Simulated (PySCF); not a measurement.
MoH₂O₂F₄: energy and gradient calculation

System: MoH₂O₂F₄, SMILES [OH][Mo]([OH])([F])([F])([F])[F].
Method: TPSSh/3-21G, RKS (PySCF 2.14.0).

The geometry comes from this level: PBE0-D4/def2-TZVP. Figures and captions count atoms from 1; the log counts them from 0 in places.

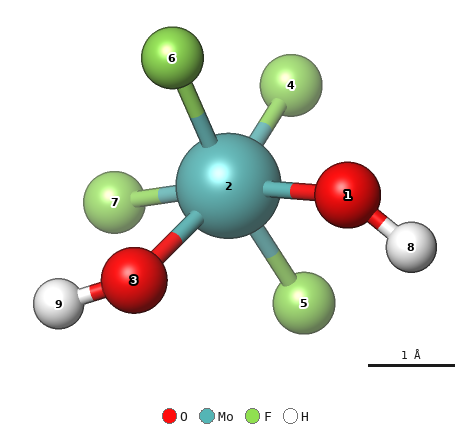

Fig. 1: The input geometry (ball-and-stick view, seen at a tilt; atoms are numbered from 1 in the order of the input). Sticks mark near contacts. Bond lengths as drawn: F–Mo 1.83 to 1.86 Å, H–O 0.96 Å and Mo–O 1.83 to 1.84 Å.

### Results in brief

| quantity | value |
| --- | --- |
| outcome | converged |
| total energy | −4506.860117 hartree |
| basis functions | 94 |
| largest force | 1.584 eV/Å |
| HOMO | −9.04 eV |
| LUMO | −4.80 eV |
| dipole moment | 2.98 D |
| hardware | 1 thread of Intel Xeon @ 2.50GHz (Skylake/Cascade Lake), 189 GiB of memory available, shared host |
| wall time | 2.7 min |
| peak memory | 0.93 GiB |

### Notes

Also noted for this run: no relativistic term for heavy atoms.

### Input (input.py)
```python
import pyscf.grad
from pyscf import gto, dft

mol = gto.M(
    atom='mol.xyz',
    verbose=3,
    max_memory=1860,
    basis='3-21g',
)

calc0 = dft.RKS(mol)
calc0.xc = 'tpssh'
calc0.grids.level = 5
calc0.conv_tol = 1e-10
calc0.kernel()
if not calc0.converged:
    calc0 = calc0.newton().run(calc0.mo_coeff, calc0.mo_occ)

etot = calc0.e_tot
print(f'total energy: {etot:.8f} hartree')
grad = calc0.Gradients().kernel()
calc0.analyze()
```

### File mol.xyz
```
9

O     -1.667300     0.347500    -0.116700
Mo     0.036500    -0.302000     0.039300
O      0.738100     1.304100     0.615500
F     -0.270500    -2.055400    -0.417900
F      0.158300     0.085300    -1.769700
F     -0.278500    -0.846700     1.759600
F      1.825400    -0.787200    -0.067600
H     -2.124900     0.752800    -0.859800
H      1.671400     1.455300     0.800100
```

Launch command:
```bash
OMP_NUM_THREADS=1 python input.py
```

### Output
```
converged SCF energy = -4506.86011692453
total energy: -4506.86011692 hartree
--------------- RKS gradients ---------------
         x                y                z
0 O     0.0094160421     0.0028150603    -0.0126491498
1 Mo     0.0035517459     0.0070994214    -0.0036348779
2 O     0.0124386276    -0.0167315494    -0.0016549207
3 F     0.0038372832     0.0214112806     0.0065332062
4 F    -0.0012111747    -0.0043152233     0.0189398078
5 F     0.0014911351     0.0076633540    -0.0214842140
6 F    -0.0187131676     0.0039758630     0.0003591001
7 H     0.0179602070    -0.0132495248     0.0203836895
8 H    -0.0287349322    -0.0086994321    -0.0068669899
----------------------------------------------
**** MO energy ****
MO #1   energy= -708.059525376578  occ= 2
MO #2   energy= -99.2951219850421  occ= 2
MO #3   energy= -91.0795917164976  occ= 2
MO #4   energy= -91.0794787115944  occ= 2
MO #5   energy= -91.07920850207    occ= 2
MO #6   energy= -24.5046133546666  occ= 2
MO #7   energy= -24.496725236368   occ= 2
MO #8   energy= -24.4912336263136  occ= 2
MO #9   energy= -24.491111529622   occ= 2
MO #10  energy= -19.0461126443769  occ= 2
MO #11  energy= -19.0387557911257  occ= 2
MO #12  energy= -17.402581165026   occ= 2
MO #13  energy= -14.1206529558477  occ= 2
MO #14  energy= -14.1203159414776  occ= 2
MO #15  energy= -14.119650335733   occ= 2
MO #16  energy= -8.78321495842341  occ= 2
MO #17  energy= -8.78264586689513  occ= 2
MO #18  energy= -8.78256002791134  occ= 2
MO #19  energy= -8.78216732934433  occ= 2
MO #20  energy= -8.78192333410001  occ= 2
MO #21  energy= -2.56112498242313  occ= 2
MO #22  energy= -1.63753222118089  occ= 2
MO #23  energy= -1.63606617901893  occ= 2
MO #24  energy= -1.63424373607911  occ= 2
MO #25  energy= -1.14785071509753  occ= 2
MO #26  energy= -1.12905157773195  occ= 2
MO #27  energy= -1.12693726959831  occ= 2
MO #28  energy= -1.10953172386168  occ= 2
MO #29  energy= -1.01580618065566  occ= 2
MO #30  energy= -1.01150126865425  occ= 2
MO #31  energy= -0.568338264266831 occ= 2
MO #32  energy= -0.548218490813794 occ= 2
MO #33  energy= -0.484706758733394 occ= 2
MO #34  energy= -0.47741450379597  occ= 2
MO #35  energy= -0.475944714114307 occ= 2
MO #36  energy= -0.464143672298821 occ= 2
MO #37  energy= -0.4226525446356   occ= 2
MO #38  energy= -0.41121552877648  occ= 2
MO #39  energy= -0.391773354142575 occ= 2
MO #40  energy= -0.386613460802749 occ= 2
MO #41  energy= -0.384684185856141 occ= 2
MO #42  energy= -0.371873358449276 occ= 2
MO #43  energy= -0.365304237686167 occ= 2
MO #44  energy= -0.36120709028914  occ= 2
MO #45  energy= -0.35957875133887  occ= 2
MO #46  energy= -0.341688316558098 occ= 2
MO #47  energy= -0.339071546751928 occ= 2
MO #48  energy= -0.332346973227713 occ= 2
MO #49  energy= -0.176496443584872 occ= 0
MO #50  energy= -0.168758630473607 occ= 0
MO #51  energy= -0.165601762823177 occ= 0
MO #52  energy= -0.0159107764628019 occ= 0
MO #53  energy= -0.0105621209735092 occ= 0
MO #54  energy= -0.00148479398042323 occ= 0
MO #55  energy= 0.0179846876234717 occ= 0
MO #56  energy= 0.0414106598069565 occ= 0
MO #57  energy= 0.0451166688791756 occ= 0
MO #58  energy= 0.149127220112366  occ= 0
MO #59  energy= 0.157383330626455  occ= 0
MO #60  energy= 0.251164626407865  occ= 0
MO #61  energy= 0.25706798979078   occ= 0
MO #62  energy= 0.267970895277278  occ= 0
MO #63  energy= 0.277264214822321  occ= 0
MO #64  energy= 0.749770716512729  occ= 0
MO #65  energy= 0.758946921060136  occ= 0
MO #66  energy= 0.78942748048047   occ= 0
MO #67  energy= 1.0196483012315    occ= 0
MO #68  energy= 1.02904487723259   occ= 0
MO #69  energy= 1.121277383643     occ= 0
MO #70  energy= 1.13828638045999   occ= 0
MO #71  energy= 1.42955877468703   occ= 0
MO #72  energy= 1.43882481941676   occ= 0
MO #73  energy= 1.48967978510455   occ= 0
MO #74  energy= 1.51574863362847   occ= 0
MO #75  energy= 1.69109232143608   occ= 0
MO #76  energy= 1.70845240478214   occ= 0
MO #77  energy= 1.835220413905     occ= 0
MO #78  energy= 1.84094907726774   occ= 0
MO #79  energy= 1.85673989742805   occ= 0
MO #80  energy= 1.88198998851072   occ= 0
MO #81  energy= 1.91983974831946   occ= 0
MO #82  energy= 1.92545676591907   occ= 0
MO #83  energy= 1.94044474107796   occ= 0
MO #84  energy= 1.9724939151643    occ= 0
MO #85  energy= 1.98939497820735   occ= 0
MO #86  energy= 2.01092324020443   occ= 0
MO #87  energy= 2.01586930888259   occ= 0
MO #88  energy= 2.07949980464107   occ= 0
MO #89  energy= 2.88242686272526   occ= 0
MO #90  energy= 2.9288573609744    occ= 0
MO #91  energy= 3.42631271736353   occ= 0
MO #92  energy= 3.67160696957962   occ= 0
MO #93  energy= 3.76527076831879   occ= 0
MO #94  energy= 3.89136047763235   occ= 0
 ** Mulliken atomic charges  **
charge of    0O =     -0.44305
charge of    1Mo =      1.39909
charge of    2O =     -0.45993
charge of    3F =     -0.27694
charge of    4F =     -0.31160
charge of    5F =     -0.27117
charge of    6F =     -0.30921
charge of    7H =      0.34030
charge of    8H =      0.33250
Dipole moment(X, Y, Z, Debye): -0.43537,  2.92150, -0.38395
```

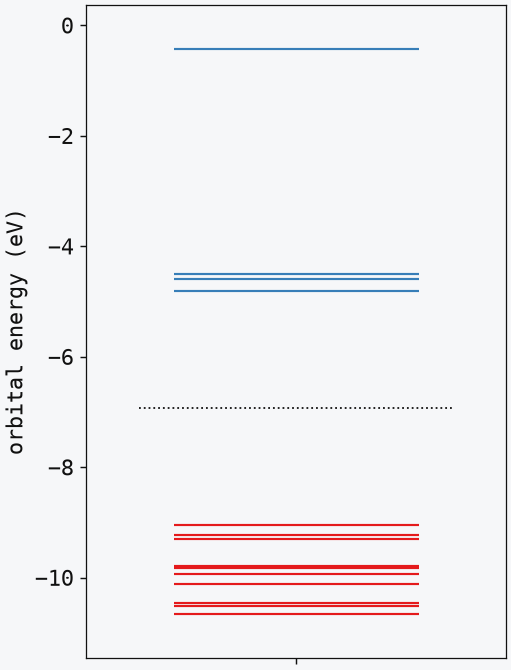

Fig. 2: Orbital energies near the frontier; the dotted line parts filled from empty levels, and levels within 0.02 eV of each other stand side by side. Highest filled −9.04 eV, lowest empty −4.80 eV, 4.24 eV apart.
